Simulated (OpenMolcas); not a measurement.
# NH (imidogen): levels of theory compared

Wanted: a comparison of 6 runs (ROHF/6-31G*, UHF/6-31G*, UB3LYP/6-31G*, UM06-2X/6-31G*, USVWN5/6-31G*, ROCCSD(T)/6-31G*) of NH (imidogen). 

The results are computed with OpenMolcas 26.06.

## 1. The molecule

The species is NH (2 atoms), meant as a triplet with charge 0. SMILES: `[NH]`. The N1–H2 distance was set to 1.295 Å, away from the relaxed value.

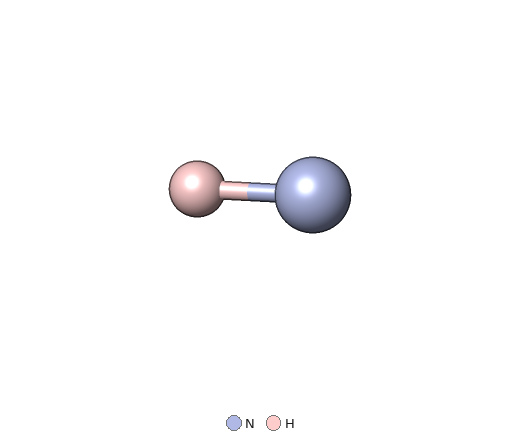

Viewed from a chosen angle; nitrogen light blue, hydrogen pink.

## 2. A single-point energy at ROHF/6-31G(d) (spherical functions) (run 1)

Contents of step1.inp:

```
&GATEWAY
BasLib
$CurrDir
Coord
2
angstrom
N        0.000000       0.000000      -0.259090
H        0.000000       0.000000       1.036210
Basis
6-31Gs
Group
NoSym
&SEWARD
&SCF
UHF
Spin
3
PrOrbitals
1 1
&RASSCF
FileOrb
$Project.UnaOrb
Spin
3
Nactel
2 0 0
Inactive
3
Ras2
2
OutOrbitals
Canonical
OrbListing
Nothing
```

The basis set 6-31G* is read from a file made from the Basis Set Exchange's data (not shown).

Run with:

```
$ export MOLCAS_MEM=1860
$ pymolcas step1.inp > step1.log
```

Output:

```text
--- Start Module: gateway ---
[...]
--- Stop Module: gateway /rc=_RC_ALL_IS_WELL_ ---
[...]
      Basis functions           16
[...]
--- Start Module: scf ---
[...]
       Convergence after  15 Iterations
[...]
::    Total SCF energy                                -54.9258607939
[...]
      Total spin, S                                     1.0244821570
[...]
--- Stop Module: scf /rc=_RC_ALL_IS_WELL_ ---
--- Start Module: rasscf ---
[...]
      Number of active orbitals                  2
[...]
      Spin quantum number                      1.0
[...]
      Active orbitals                            2
[...]
      Number of CSFs                             1
[...]
      Number of root(s) required                 1
[...]
      Convergence after  7 iterations
[...]
      printout of CI-coefficients larger than  0.05 for root  1
      energy=     -54.916229
      conf/sym  11     Coeff  Weight
             1  uu   1.00000 1.00000
      Natural orbitals and occupation numbers for root  1
      sym 1:   1.000000   1.000000
      ************************************************************************************************************************
      *                                                    Final results                                                     *
[...]
::    RASSCF root number  1 Total energy:    -54.91622871
[...]
      Total electronic charge=    8.000000
      Total            charge=   -0.000000
[...]
      Dipole Moment (debye):
      Origin of the operator (angstrom)=    0.0000    0.0000   -0.1721
                   X=  2.3610E-13               Y=  2.0006E-13               Z=  1.4424E+00           Total=  1.4424E+00
      Quadrupole Moment (debye*angstrom):
[...]
--- Stop Module: rasscf /rc=_RC_ALL_IS_WELL_ ---
[...]
```

It took 2.4 s on 1 thread of Arm Neoverse V1, shared host; peak memory 0.37 GiB.

## 3. The energy at UHF/6-31G(d) (spherical functions) (run 2)

Contents of run.input:

```
* HN Hartree-Fock

&GATEWAY
  BasLib=$CurrDir
  Coord
  2
  angstrom
  N        0.000000       0.000000      -0.259090
  H        0.000000       0.000000       1.036210
  Basis=6-31Gs
  Group=NoSym

&SEWARD

&SCF
  UHF
  Spin=3
  Thresholds=1e-10 1e-07 1e-07 1e-05
  PrOrbitals=1 1
```

The basis set 6-31G* is read from a file made from the Basis Set Exchange's data (not shown).

Run with:

```
$ export MOLCAS_MEM=1860
$ pymolcas run.input > run.log
```

Output:

```text
--- Start Module: gateway ---
[...]
--- Stop Module: gateway /rc=_RC_ALL_IS_WELL_ ---
--- Start Module: seward ---
[...]
      Basis functions           16
--- Stop Module: seward /rc=_RC_ALL_IS_WELL_ ---
--- Start Module: scf ---
[...]
       Convergence after  16 Iterations
[...]
::    Total SCF energy                                -54.9258607939
[...]
      Total spin, S                                     1.0244821516
[...]
      Total electronic charge=    8.000000
      Total            charge=   -0.000000
[...]
      Dipole Moment (debye):
      Origin of the operator (angstrom)=    0.0000    0.0000   -0.1721
                   X= -3.0056E-16               Y= -9.9919E-17               Z=  1.3932E+00           Total=  1.3932E+00
      Quadrupole Moment (debye*angstrom):
[...]
--- Stop Module: scf /rc=_RC_ALL_IS_WELL_ ---
[...]
```

It took 1.8 s on 1 thread of Arm Neoverse V1, shared host; peak memory 0.37 GiB.

Runs 3 to 5 aren't shown in full; the table further down has their settings and results.

## 4. The energy at ROCCSD(T)/6-31G(d) (spherical functions) (run 6)

Contents of run.input:

```
&GATEWAY
BASLIB=$CurrDir
COORD
2
angstrom
N        0.000000       0.000000      -0.259090
H        0.000000       0.000000       1.036210
BASIS=6-31Gs
GROUP=NoSym
&SEWARD
&SCF
UHF
SPIN=3
THRESHOLDS=1e-10 1e-07 1e-07 1e-05
PRORBITALS=1 1
&RASSCF
FILEORB=$Project.UnaOrb
SPIN=3
NACTEL=2 0 0
INACTIVE=3
RAS2=2
OUTORBITALS=Canonical
ORBLISTING=Nothing
&MOTRA
JOBIPH
FROZEN=1
&CCSDT
CCT
TRIPLES=3
ITERATIONS=80
ACCURACY=1e-08
EXTRAPOLATION=5 4
```

The basis set 6-31G* is read from a file made from the Basis Set Exchange's data (not shown).

Run with:

```
$ export MOLCAS_MEM=1860
$ pymolcas run.input > run.log
```

Output:

```text
--- Start Module: gateway ---
[...]
--- Stop Module: gateway /rc=_RC_ALL_IS_WELL_ ---
[...]
      Basis functions           16
[...]
       Convergence after  16 Iterations
[...]
::    Total SCF energy                                -54.9258607939
[...]
      Total spin, S                                     1.0244821516
[...]
      Number of active orbitals                  2
[...]
      Spin quantum number                      1.0
[...]
      Active orbitals                            2
[...]
      Number of CSFs                             1
[...]
      Number of root(s) required                 1
[...]
      Convergence after  7 iterations
[...]
      printout of CI-coefficients larger than  0.05 for root  1
      energy=     -54.916229
      conf/sym  11     Coeff  Weight
             1  uu   1.00000 1.00000
      Natural orbitals and occupation numbers for root  1
      sym 1:   1.000000   1.000000
      ************************************************************************************************************************
      *                                                    Final results                                                     *
[...]
::    RASSCF root number  1 Total energy:    -54.91622871
[...]
      Total electronic charge=    8.000000
      Total            charge=   -0.000000
[...]
      Dipole Moment (debye):
      Origin of the operator (angstrom)=    0.0000    0.0000   -0.1721
                   X=  3.3637E-14               Y= -2.3719E-13               Z=  1.4424E+00           Total=  1.4424E+00
      Quadrupole Moment (debye*angstrom):
[...]
--- Start Module: motra ---
[...]
      *** WARNING: Default frozen orbitals is overwritten by user input.
      *** Default values:   1
[...]
--- Stop Module: motra /rc=_RC_ALL_IS_WELL_ ---
--- Start Module: ccsdt ---
[...]
      Convergence after                    17  Iterations
      Total energy (diff) :     -55.05214273       0.00000000
[...]
 METHOD                       : CCSD+T(CCSD)+<T3(1)WT1>+<T3(1)UT2> = CCSD(T)
[...]
       CCSD     =       -55.0521427306131
[...]
--- Stop Module: ccsdt /rc=_RC_ALL_IS_WELL_ ---
[...]
```

Run time: 2.5 s. Hardware: 1 thread of Arm Neoverse V1, shared host; peak memory 0.37 GiB.

## 5. The series

```
run                                   level  SCF convergence threshold  integration grid  energy (Eh)  dipole moment (D)  wall time
  1       ROHF/6-31G* (spherical functions)                          –                 –   -54.916229               1.44      2.4 s
  2        UHF/6-31G* (spherical functions)                      1e-10                 –   -54.925861               1.39      1.8 s
  3     UB3LYP/6-31G* (spherical functions)                      1e-10         UltraFine   -55.192766               1.29      4.8 s
  4    UM06-2X/6-31G* (spherical functions)                      1e-10         UltraFine   -55.163174               1.32      5.4 s
  5     USVWN5/6-31G* (spherical functions)                      1e-10         UltraFine   -54.710659               1.34      3.6 s
  6  ROCCSD(T)/6-31G* (spherical functions)                      1e-10                 –   -55.054188                  –      2.5 s
```

## 6. Results

| quantity | value |
| --- | --- |
| run 6: total energy | -55.05419 Eh |
| run 6: (T) correction | -2.05 mEh |

**Reading.** Over runs 1, 2, 3, 4, 5 the dipole moment (its size) runs from 1.29 D (UB3LYP/6-31G*) to 1.44 D (ROHF/6-31G*). Totals of different functionals can't be ranked against each other. All runs together took 20 s, the longest 5.4 s.
